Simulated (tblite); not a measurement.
**Geometry relaxation of CH$_{6}$B$_{2}$F$_{2}$N$_{2}$ (part 1 of 4)**

System: CH$_{6}$B$_{2}$F$_{2}$N$_{2}$, SMILES NB(N)CB(F)F.
Method: GFN2-xTB geometry optimisation, gas phase (tblite 0.8.0).

It belongs to a series of runs on one base structure; here: H on B replaced by NH2.

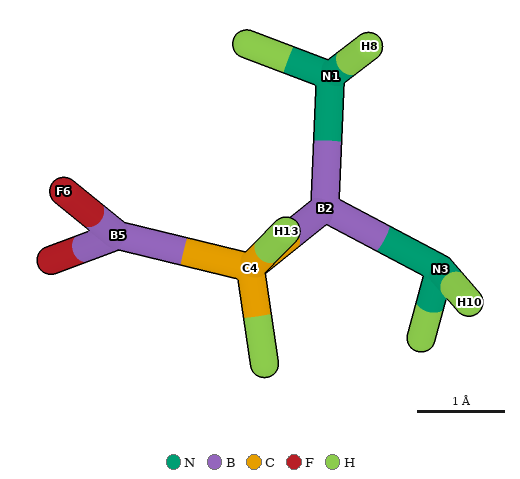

*The input geometry (stick view, seen at a tilt; atoms are numbered from 1 in the order of the input).*

### Input file
```
{"job": {"kind": "relax", "xc": "GFN2-xTB", "basis": "xTB"}, "charge": 0, "multiplicity": 1}
N     -0.731900     1.425200     0.973800
B     -0.607400    -0.021300     0.506600
N     -1.937300    -0.754800     0.393500
C      0.435000    -0.422500    -0.634500
B      1.920600    -0.092200    -0.246600
F      2.704700     0.681600    -1.186700
F      2.510400    -0.657900     0.922400
H     -1.040600     1.966800     0.142500
H      0.202900     1.760800     1.250200
H     -2.117100    -0.907500    -0.627800
H     -1.798000    -1.681200     0.841200
H      0.295300    -1.508600    -0.860600
H      0.159100     0.212000    -1.491700
```

The first line tells a small driver script what to run in tblite; the rest is the geometry in Å.

Hardware: 1 CPU thread, shared host.

Launched with:
```bash
OMP_NUM_THREADS=1 python <driver script> task.json out
```

### Log
```
step      E/eV     max force
  0    -626.60365    3.410
  1    -627.17413    2.219
  2    -627.45825    2.153
  3    -627.53927    0.783
  4    -627.59792    0.674
  5    -627.63759    0.811
  6    -627.68354    0.777
  7    -627.76892    0.870
  8    -627.86630    1.217
  9    -627.98664    1.281
 10    -628.11192    0.773
 11    -628.18186    1.992
 12    -628.31079    1.233
 13    -628.39872    1.017
 14    -628.49866    0.888
 15    -628.53100    0.645
 16    -628.60465    1.331
 17    -628.64408    0.852
 18    -628.68518    0.582
 19    -628.71205    0.502
 20    -628.72757    0.406
 21    -628.76859    0.557
 22    -628.79939    0.566
 23    -628.82965    0.648
 24    -628.85683    0.507
 25    -628.87908    0.868
 26    -628.91744    0.651
 27    -628.97513    0.885
 28    -629.00794    1.066
 29    -629.01324    1.532
 30    -629.06580    0.348
 31    -629.08778    0.364
 32    -629.12138    1.579
 33    -629.14912    0.336
 34    -629.16282    0.289
 35    -629.18618    0.938
 36    -629.20349    0.364
 37    -629.21790    0.282
 38    -629.23583    0.319
 39    -629.24204    0.223
 40    -629.24838    0.178
 41    -629.25424    0.163
 42    -629.25784    0.173
 43    -629.25978    0.123
 44    -629.26138    0.131
 45    -629.26362    0.129
 46    -629.26557    0.122
 47    -629.26664    0.070
 48    -629.26713    0.058
 49    -629.26755    0.065
 50    -629.26795    0.067
 51    -629.26836    0.062
 52    -629.26871    0.055
 53    -629.26917    0.064
 54    -629.26984    0.074
 55    -629.27074    0.101
 56    -629.27168    0.105
 57    -629.27243    0.086
 58    -629.27300    0.068
 59    -629.27359    0.067
 60    -629.27456    0.071
 61    -629.27599    0.096
 62    -629.27755    0.093
 63    -629.27874    0.107
 64    -629.27970    0.125
 65    -629.28062    0.122
 66    -629.28152    0.114
 67    -629.28254    0.075
 68    -629.28356    0.071
 69    -629.28423    0.080
 70    -629.28609    0.096
 71    -629.28764    0.100
 72    -629.28842    0.119
 73    -629.28872    0.095
 74    -629.28923    0.044
 75    -629.28943    0.039
 76    -629.28968    0.042
 77    -629.28981    0.025
 78    -629.28990    0.020
 79    -629.28997    0.025
 80    -629.29006    0.034
 81    -629.29017    0.038
 82    -629.29030    0.039
 83    -629.29041    0.023
 84    -629.29050    0.023
 85    -629.29061    0.028
 86    -629.29076    0.031
 87    -629.29093    0.033
 88    -629.29110    0.033
 89    -629.29129    0.048
 90    -629.29158    0.058
 91    -629.29215    0.075
 92    -629.29308    0.092
 93    -629.29406    0.096
 94    -629.29475    0.094
 95    -629.29522    0.065
 96    -629.29555    0.060
 97    -629.29626    0.077
 98    -629.29778    0.089
 99    -629.29969    0.086
100    -629.30104    0.118
101    -629.30127    0.163
102    -629.30295    0.103
103    -629.30334    0.074
104    -629.30371    0.040
105    -629.30399    0.035
106    -629.30434    0.060
107    -629.30464    0.043
108    -629.30506    0.044
109    -629.30535    0.170
110    -629.30541    0.090
111    -629.30577    0.121
112    -629.30600    0.064
113    -629.30621    0.028
114    -629.30636    0.031
115    -629.30648    0.026
116    -629.30662    0.043
117    -629.30669    0.033
118    -629.30678    0.033
119    -629.30685    0.035
120    -629.30691    0.020
121    -629.30696    0.010
122    -629.30699    0.007
```

### Trajectory as extended XYZ (Å, eV, eV/Å), 61 of the 123 frames kept, from step=0 to step=122
```
13
Properties=species:S:1:pos:R:3:forces:R:3 step=0 energy=-626.60365
N    -0.7319    1.4252    0.9738    1.1720  -1.3540  -0.8820
B    -0.6074   -0.0213    0.5066   -2.8130   1.7450  -0.8190
N    -1.9373   -0.7548    0.3935    1.3750  -0.4210  -0.1110
C     0.4350   -0.4225   -0.6345    1.0840  -0.3310   0.4030
B     1.9206   -0.0922   -0.2466    1.9470  -0.2810  -0.3100
F     2.7047    0.6816   -1.1867   -1.2920  -1.6120   2.6240
F     2.5104   -0.6579    0.9224   -0.8440   1.5660  -2.6710
H    -1.0406    1.9668    0.1425    0.1200  -0.3930   1.1630
H     0.2029    1.7608    1.2502   -0.6460   0.1420  -0.2400
H    -2.1171   -0.9075   -0.6278    0.1340  -0.1420   1.3050
H    -1.7980   -1.6812    0.8412   -0.5330   0.7230  -0.5150
H     0.2953   -1.5086   -0.8606    0.2400   0.9160  -0.0560
H     0.1591    0.2120   -1.4917    0.0550  -0.5590   0.1090
13
Properties=species:S:1:pos:R:3:forces:R:3 step=2 energy=-627.45825
N    -0.6954    1.3762    0.9409    0.1100   0.3320   0.2790
B    -0.6980    0.0387    0.4569    0.6500  -0.2800  -1.0740
N    -1.8948   -0.7591    0.3911   -0.4930   0.1060   0.2830
C     0.4747   -0.4222   -0.6126   -0.2550   0.1640   0.0930
B     1.9694   -0.1099   -0.2683   -1.9720  -0.7970  -0.3340
F     2.6647    0.6210   -1.0796    1.2080   0.7650  -0.2700
F     2.4897   -0.5952    0.8217    0.9590  -0.0510   0.6260
H    -1.0407    1.9544    0.1916   -0.4550   0.3200   0.3550
H     0.1859    1.7671    1.2416    0.1240  -0.0370  -0.0820
H    -2.1134   -0.9161   -0.5808   -0.1850  -0.2510  -0.1470
H    -1.8182   -1.6627    0.8268   -0.1340  -0.0800   0.1550
H     0.3066   -1.4752   -0.8631    0.2050   0.1900   0.0380
H     0.1652    0.1835   -1.4840    0.2380  -0.3820   0.0770
13
Properties=species:S:1:pos:R:3:forces:R:3 step=4 energy=-627.59792
N    -0.6892    1.3762    0.9433    0.0110  -0.0640  -0.0520
B    -0.6909    0.0405    0.4184    0.0180   0.0500  -0.2340
N    -1.9050   -0.7551    0.3974   -0.1830   0.1110  -0.0490
C     0.4660   -0.4202   -0.6103   -0.2870  -0.0900  -0.1510
B     1.9323   -0.1312   -0.2802    0.5080   0.0920   0.0740
F     2.6913    0.6307   -1.0661    0.0900  -0.0990   0.3950
F     2.5148   -0.5861    0.8216    0.2070   0.1370  -0.2230
H    -1.0578    1.9651    0.2116   -0.4240   0.3000   0.4290
H     0.1911    1.7678    1.2381    0.2100  -0.0060  -0.0810
H    -2.1202   -0.9264   -0.5783   -0.2180  -0.2180   0.0090
H    -1.8257   -1.6629    0.8312   -0.1010   0.0610   0.1520
H     0.3148   -1.4657   -0.8620    0.0640  -0.1590  -0.0060
H     0.1740    0.1678   -1.4827    0.1060  -0.1150  -0.2650
13
Properties=species:S:1:pos:R:3:forces:R:3 step=6 energy=-627.68354
N    -0.6770    1.3684    0.9374    0.0760   0.0340  -0.2110
B    -0.6966    0.0520    0.3650   -0.3620   0.0750   0.4920
N    -1.9217   -0.7454    0.3988   -0.0130  -0.0140  -0.2290
C     0.4524   -0.4239   -0.6158    0.4280  -0.1720  -0.2850
B     1.9300   -0.1472   -0.2887    0.6370   0.3640   0.2570
F     2.7206    0.6301   -1.0202   -0.0900   0.0350  -0.0830
F     2.5514   -0.5648    0.8008   -0.0250  -0.2140   0.0990
H    -1.1035    1.9940    0.2680   -0.3790   0.2030   0.5610
H     0.2067    1.7675    1.2268    0.0490  -0.1070  -0.2090
H    -2.1420   -0.9521   -0.5702   -0.2580  -0.1620  -0.0080
H    -1.8417   -1.6542    0.8441   -0.0350   0.3250   0.1330
H     0.3273   -1.4670   -0.8623   -0.0580  -0.4250  -0.0440
H     0.1897    0.1430   -1.5016    0.0290   0.0580  -0.4730
13
Properties=species:S:1:pos:R:3:forces:R:3 step=8 energy=-627.86630
N    -0.6501    1.3633    0.9027   -0.1830   0.4650  -0.6560
B    -0.7277    0.0774    0.2868   -0.1820  -0.0230   0.6030
N    -1.9675   -0.7219    0.3799    0.2390  -0.1400  -0.3710
C     0.4578   -0.4461   -0.6566    0.9070  -0.0400  -0.1390
B     1.9659   -0.1520   -0.2850   -0.0690   0.2350   0.2320
F     2.7879    0.6444   -0.9381   -0.1700   0.5280  -0.9100
F     2.6378   -0.5460    0.7785   -0.4040  -0.7330   0.6560
H    -1.2429    2.0764    0.4541    0.2510  -0.5950   1.0310
H     0.2495    1.7561    1.1797   -0.3620  -0.1600  -0.4750
H    -2.2173   -1.0261   -0.5576   -0.1550   0.0200  -0.0070
H    -1.8801   -1.6047    0.8896    0.0380   0.6510   0.0750
H     0.3511   -1.5093   -0.8658   -0.0480  -0.0670   0.0340
H     0.2312    0.0890   -1.5858    0.1380  -0.1390  -0.0720
13
Properties=species:S:1:pos:R:3:forces:R:3 step=10 energy=-628.11192
N    -0.6477    1.3838    0.8378    0.1590  -0.3580  -0.3330
B    -0.7507    0.0902    0.2735    0.3820  -0.0900  -0.4020
N    -1.9911   -0.7078    0.3399    0.2890   0.1590  -0.0920
C     0.5038   -0.4663   -0.6980    0.2340   0.1750   0.3770
B     2.0158   -0.1286   -0.2621   -0.6360  -0.2470  -0.1840
F     2.8187    0.6822   -0.9311   -0.2030   0.2880  -0.3550
F     2.6717   -0.5801    0.7995   -0.4580  -0.2920   0.1380
H    -1.3347    2.1051    0.6542    0.0850  -0.4030   0.6540
H     0.2634    1.7388    1.1143   -0.3880   0.0770  -0.4500
H    -2.2854   -1.0806   -0.5546    0.0580   0.0900  -0.1010
H    -1.9044   -1.5287    0.9328   -0.0140   0.3900   0.1230
H     0.3650   -1.5519   -0.8659    0.1920   0.5600   0.1500
H     0.2711    0.0442   -1.6579    0.3010  -0.3480   0.4750
13
Properties=species:S:1:pos:R:3:forces:R:3 step=12 energy=-628.31079
N    -0.6502    1.3850    0.7604   -0.0380  -0.3870  -0.0590
B    -0.7536    0.0953    0.2496    0.7440  -0.2800  -0.9430
N    -1.9783   -0.6917    0.2984   -0.0250   0.2720  -0.0410
C     0.5659   -0.4695   -0.7019   -0.9130   0.1570   0.2710
B     2.0270   -0.1203   -0.2551    0.0150  -0.1310  -0.2460
F     2.8090    0.7217   -0.9509   -0.3510  -0.2660   0.4360
F     2.6480   -0.6268    0.8176   -0.3150   0.2200  -0.4100
H    -1.3731    2.0745    0.8460   -0.2850  -0.2750   0.3820
H     0.2431    1.7327    1.0341    0.3970   0.3540  -0.2090
H    -2.3261   -1.1083   -0.5538    0.2150   0.0850  -0.1190
H    -1.9217   -1.4393    0.9690   -0.0830   0.0260   0.2760
H     0.3864   -1.5443   -0.8552    0.3170   0.2910   0.2910
H     0.3192   -0.0086   -1.6759    0.3200  -0.0650   0.3730
13
Properties=species:S:1:pos:R:3:forces:R:3 step=14 energy=-628.49866
N    -0.6621    1.3809    0.6984    0.2740  -0.0400   0.2930
B    -0.7186    0.0888    0.1521   -0.3860   0.5370   0.3650
N    -1.9653   -0.6686    0.2658    0.0440   0.0220   0.0120
C     0.5622   -0.4587   -0.6823   -0.2740   0.0570  -0.1070
B     2.0171   -0.1336   -0.2714    0.0910   0.2610   0.1730
F     2.7833    0.7369   -0.9297   -0.1070  -0.1600   0.1930
F     2.6120   -0.6436    0.7994    0.0450   0.0140  -0.0800
H    -1.4009    2.0015    1.0340    0.2210  -0.8470  -0.1470
H     0.2442    1.7519    0.9479   -0.0870   0.1750  -0.3310
H    -2.3416   -1.1260   -0.5527    0.2390  -0.0160  -0.0560
H    -1.9469   -1.3537    1.0113   -0.0960   0.2450  -0.0220
H     0.4292   -1.5152   -0.8246    0.0420  -0.6700   0.2620
H     0.3828   -0.0600   -1.6658   -0.0060   0.4230  -0.5550
13
Properties=species:S:1:pos:R:3:forces:R:3 step=16 energy=-628.60465
N    -0.6403    1.3689    0.6909   -0.7710   0.7370   0.7960
B    -0.7282    0.1171    0.1352   -0.0600  -0.6780  -0.1800
N    -1.9578   -0.6510    0.2493   -0.2840  -0.0730   0.1200
C     0.5415   -0.4535   -0.6880    0.2620  -0.3300  -0.6590
B     2.0087   -0.1206   -0.2635   -0.7080  -0.1620   0.1690
F     2.7645    0.7372   -0.9121    0.3110   0.3130  -0.1290
F     2.5975   -0.6552    0.7903    0.1900  -0.0860   0.1820
H    -1.4090    1.9061    1.1149    0.5600  -0.6880  -0.3140
H     0.2456    1.7797    0.8800    0.4300   0.4290  -0.1250
H    -2.3265   -1.1344   -0.5599    0.3150  -0.0020   0.0630
H    -1.9655   -1.2946    1.0325   -0.1300   0.2890  -0.1300
H     0.4526   -1.5483   -0.7867   -0.0590   0.3290   0.1460
H     0.4124   -0.0509   -1.7007   -0.0560  -0.0800   0.0610
13
Properties=species:S:1:pos:R:3:forces:R:3 step=18 energy=-628.68518
N    -0.6292    1.3647    0.7086   -0.0260  -0.1270   0.1950
B    -0.7316    0.1189    0.1170    0.1710  -0.2340   0.0120
N    -1.9598   -0.6364    0.2413   -0.2310   0.0870   0.0430
C     0.5287   -0.4584   -0.7106    0.4150  -0.1830  -0.3640
B     1.9801   -0.1144   -0.2534   -0.2360  -0.0290   0.0390
F     2.7524    0.7429   -0.9007    0.1030   0.1720   0.0140
F     2.5853   -0.6653    0.7858    0.0460  -0.0440   0.1170
H    -1.4066    1.8141    1.1637    0.1190  -0.0040   0.0590
H     0.2574    1.8191    0.8231   -0.0380   0.2730  -0.0480
H    -2.2975   -1.1379   -0.5662    0.2090  -0.1380   0.0270
H    -1.9839   -1.2433    1.0456   -0.2140   0.1280   0.0100
H     0.4684   -1.5595   -0.7508   -0.1850   0.4200  -0.1330
H     0.4319   -0.0439   -1.7211   -0.1330  -0.3190   0.0300
13
Properties=species:S:1:pos:R:3:forces:R:3 step=20 energy=-628.72757
N    -0.6225    1.3559    0.7165    0.0010  -0.2910   0.1100
B    -0.7242    0.1120    0.1039    0.1790   0.0780   0.1000
N    -1.9677   -0.6217    0.2325    0.0650   0.1200  -0.0550
C     0.5460   -0.4657   -0.7355   -0.1810   0.1850   0.1460
B     1.9654   -0.1089   -0.2456    0.3960   0.0800  -0.0380
F     2.7454    0.7568   -0.8922   -0.0530   0.0020   0.2330
F     2.5745   -0.6776    0.7883   -0.0640   0.0940  -0.0330
H    -1.4009    1.7578    1.2211    0.2990   0.0200  -0.0790
H     0.2526    1.8513    0.7775   -0.2410   0.1390   0.0300
H    -2.2775   -1.1518   -0.5675    0.1520  -0.1800   0.0500
H    -2.0089   -1.1948    1.0585   -0.2700   0.0720   0.0500
H     0.4704   -1.5487   -0.7382   -0.1670  -0.1070  -0.2300
H     0.4430   -0.0641   -1.7372   -0.1160  -0.2120  -0.2840
13
Properties=species:S:1:pos:R:3:forces:R:3 step=22 energy=-628.79939
N    -0.5937    1.3182    0.7580    0.3690  -0.1930  -0.1910
B    -0.7003    0.0979    0.0985   -0.1080   0.2670   0.1500
N    -1.9803   -0.5914    0.2202    0.4810  -0.2380  -0.1810
C     0.5585   -0.4639   -0.7711   -0.4310   0.1370   0.2290
B     1.9669   -0.0989   -0.2381    0.1470  -0.0700  -0.2470
F     2.7441    0.7836   -0.8517    0.0700   0.1580   0.1300
F     2.5643   -0.6800    0.7929   -0.1020   0.0610   0.0270
H    -1.3632    1.6883    1.2771   -0.1590   0.1850   0.1560
H     0.2170    1.9170    0.7241   -0.1380  -0.1040   0.0780
H    -2.2196   -1.1932   -0.5591    0.0910  -0.0580   0.1540
H    -2.0807   -1.1208    1.0747   -0.2470   0.2350  -0.0400
H     0.4469   -1.5382   -0.7500    0.0050  -0.3540  -0.1640
H     0.4355   -0.1182   -1.7931    0.0250  -0.0250  -0.1000
13
Properties=species:S:1:pos:R:3:forces:R:3 step=24 energy=-628.85683
N    -0.5546    1.2875    0.7913   -0.3510   0.2530   0.2640
B    -0.6889    0.1003    0.0940   -0.0220  -0.0140  -0.0700
N    -1.9579   -0.5849    0.2002    0.3660  -0.3110   0.1010
C     0.5464   -0.4586   -0.7922    0.0040  -0.3160  -0.2610
B     1.9736   -0.0993   -0.2516   -0.2410  -0.0570  -0.1420
F     2.7514    0.8198   -0.8003    0.0340   0.1640  -0.0420
F     2.5503   -0.6744    0.7949   -0.1470  -0.0330  -0.0170
H    -1.3265    1.6359    1.3370    0.0290   0.0410   0.0040
H     0.1713    1.9645    0.6830    0.3340  -0.0030   0.0350
H    -2.1631   -1.2383   -0.5370    0.0370  -0.2000  -0.0760
H    -2.1657   -1.0323    1.0824   -0.1890   0.3710  -0.0760
H     0.4273   -1.5443   -0.7740    0.0930  -0.0430   0.0130
H     0.4322   -0.1754   -1.8454    0.0550   0.1490   0.2680
```

Timing: the GFN2-xTB geometry optimisation behind this (13 atoms in its input) took 0.52 s on one thread of Arm Neoverse V1, with a peak memory of 0.23 GiB. The machine was shared with other jobs.
